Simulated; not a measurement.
C2H3Cl2F: several calculations on one system

### Relaxation

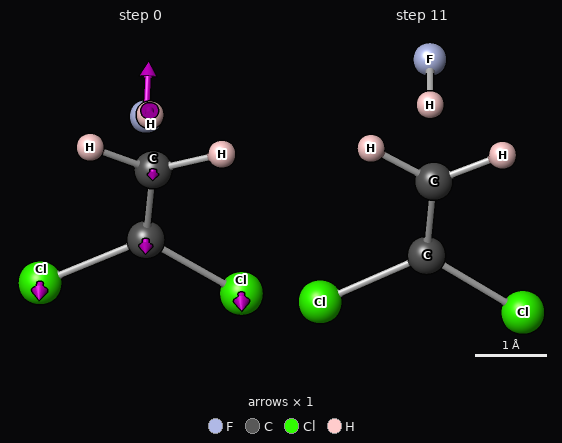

The structure of C$_{2}$H$_{3}$Cl$_{2}$F (started from a transition state, displaced along its imaginary mode) before (left) and after (right) a relaxation, at one scale. The purple arrows give the displacements, at their true length.

A ball-and-stick model, seen from a free direction.

Level of theory: RKS PBE0-D4/def2-TZVP.

The input:
```yaml
crystal:
  periodic: [false, false, false]
  atoms:
    - {symbol: F, position_ang: [-0.598021, -0.881465, 1.493433]}
    - {symbol: C, position_ang: [-0.107344, -0.249644, -0.651581]}
    - {symbol: Cl, position_ang: [0.734050, -1.690409, -1.013976]}
    - {symbol: Cl, position_ang: [-1.738274, -0.254831, -1.156668]}
    - {symbol: C, position_ang: [0.441095, 0.757841, -0.018016]}
    - {symbol: H, position_ang: [1.517516, 0.759260, 0.119169]}
    - {symbol: H, position_ang: [-0.099067, 1.697949, 0.025854]}
    - {symbol: H, position_ang: [-0.149954, -0.138803, 1.201785]}
basis:
  gaussian: {orbitals: def2-TZVP}
hamiltonian: {xc: pbe0, dispersion: d4}
relax: {f_tol: 0.005, max_steps: 200}
```

Question: Summarise the run.

Answer: F1 moves most after the best rigid fit: 0.82 Å. Largest moves by element: F 0.82 Å, H 0.38 Å, Cl 0.33 Å, C 0.26 Å. Near-neighbour distances that change, for instance: C5–H8 1.625 → 2.145 Å, C2–C5 1.310 → 1.328 Å, F1–H8 0.915 → 0.929 Å, C2–Cl3 1.707 → 1.712 Å. Over 10 accepted moves (11 points after the start) the energy falls by 19.0 kcal/mol. The largest force component goes from 2.4 to 0.0027 eV/Å. The line search rejected the trial step at point 5 of the run, counted from 0.

### Relaxation

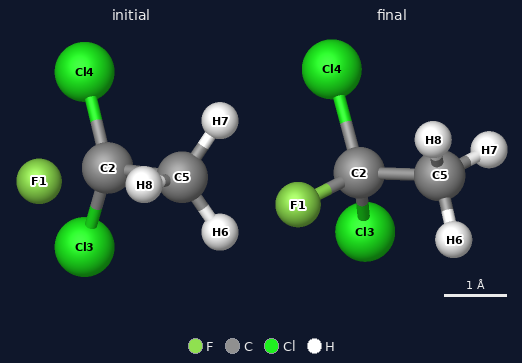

The structure of C$_{2}$H$_{3}$Cl$_{2}$F (started from a transition state, displaced along its imaginary mode) before (left) and after (right) a relaxation, at one scale.

A ball-and-stick model, seen at a tilt.

Level of theory: RKS PBE0-D4/def2-TZVP.

The input:
```yaml
crystal:
  periodic: [false, false, false]
  atoms:
    - {symbol: F, position_ang: [-0.719035, -1.123272, 1.157570]}
    - {symbol: C, position_ang: [-0.256510, -0.478618, -0.370699]}
    - {symbol: Cl, position_ang: [0.740234, -1.692300, -1.032913]}
    - {symbol: Cl, position_ang: [-1.741326, -0.251360, -1.176132]}
    - {symbol: C, position_ang: [0.408593, 0.728626, 0.251170]}
    - {symbol: H, position_ang: [1.498325, 0.765175, 0.083368]}
    - {symbol: H, position_ang: [-0.081414, 1.682474, -0.007828]}
    - {symbol: H, position_ang: [0.151134, 0.369175, 1.095463]}
basis:
  gaussian: {orbitals: def2-TZVP}
hamiltonian: {xc: pbe0, dispersion: d4}
relax: {f_tol: 0.005, max_steps: 200}
```

Q: What changed between the two?

A: The atom that moves furthest after the best rigid fit is H8 (0.89 Å). By element the largest moves are H 0.89 Å, F 0.53 Å, Cl 0.48 Å, C 0.24 Å. Near-neighbour distances that change, for instance: F1–C2 1.722 → 1.348 Å, C5–H8 0.953 → 1.091 Å, C2–Cl3 1.704 → 1.777 Å, C5–H6 1.103 → 1.091 Å. New bonds form: F1–C2 (1.72 → 1.35 Å). Bond angles that change, for instance: C2–C5–H8 86.8° → 108.9°, Cl3–C2–C5 118.1° → 111.1°, Cl3–C2–Cl4 114.9° → 109.3°. Over 15 accepted moves (16 points after the start) the energy falls by 210.1 kJ/mol. The largest force component goes from 7.2 to 0.0038 eV/Å. The line search rejected the trial step at point 3 of the run, counted from 0. The forces were under the threshold at step 8 (counted from 0), but the run went on from there.

### Reaction

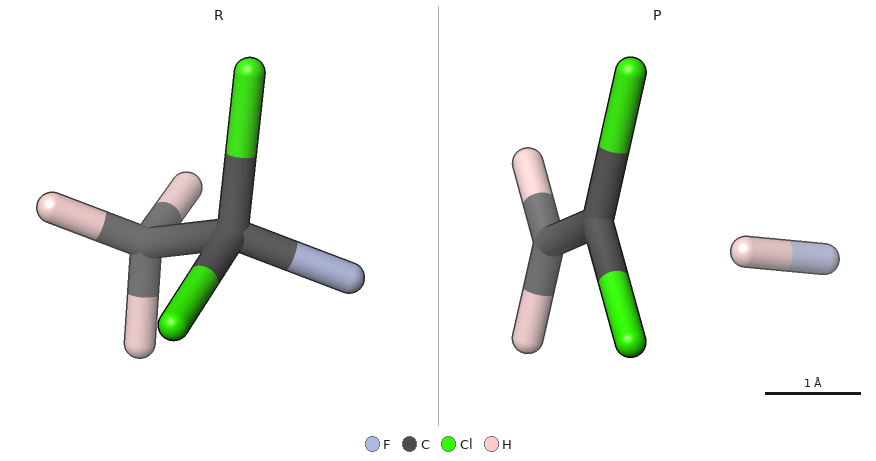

Reactant (R) and product (P) of one elementary step of C2H3Cl2F. Style: stick. Shown from a free direction.

Stationary points at PBE0-D4/def2-TZVP, single-point energies with CCSD(T)/CBS, BHLYP-D4, SPW92 (LDA) (def2-TZVPP where no basis is named). The energies are electronic, without zero-point or thermal terms, and both ends are the minima reached downhill from the saddle, with any fragments still in contact. CCSD(T)/CBS stands for a frozen-core estimate: MP2 correlation extrapolated from def2-TZVPP and def2-QZVPP, CCSD(T) minus MP2 from the smaller set.

**Predict the saddle point between them and the barrier.**

Counted by bonded pieces, R holds C₂H₃Cl₂F and P holds C₂H₂Cl₂ + HF. From R over the saddle to P, a bond forms: F–H (2.59 → 1.31 → 0.93 Å). Bonds break: C–F (1.35 → 2.00 → 3.26 Å), C–H (1.09 → 1.28 → 2.15 Å). The saddle has one imaginary mode, 1734i cm⁻¹. With CCSD(T)/CBS the barrier is 69.7 kcal/mol from R and 54.1 kcal/mol from P, and P lies 15.6 kcal/mol above R.

```tsv
level	barrier from R (kcal/mol)	barrier from P (kcal/mol)	P less R (kcal/mol)
CCSD(T)/CBS	69.7	54.1	15.6
BHLYP-D4	73.9	55.5	18.4
SPW92 (LDA)	56.5	34.1	22.4
```

Against CCSD(T)/CBS, BHLYP-D4 comes closest on the barrier from R (+4.2 kcal/mol) and SPW92 (LDA) misses most (−13.1 kcal/mol).

The saddle point in the same view, with dashed sticks for the bonds that form or break:

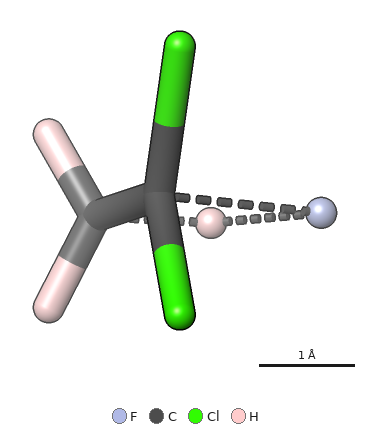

Run times: 11 of the runs behind this (inputs of 8 atoms) took 0.8 to 89 s of wall time each (median 2.1 s), on 4 threads (processor not recorded). Among them: BHLYP-D4/def2-TZVPP (3 runs), 1.9 to 2.1 s each; PBE0-D4/def2-TZVP (2 runs), 32 to 47 s each; PBE0-D4/def2-TZVP vibrational analysis (3 runs), 87 to 89 s each. This isn't a like-for-like benchmark. The program was a development build.
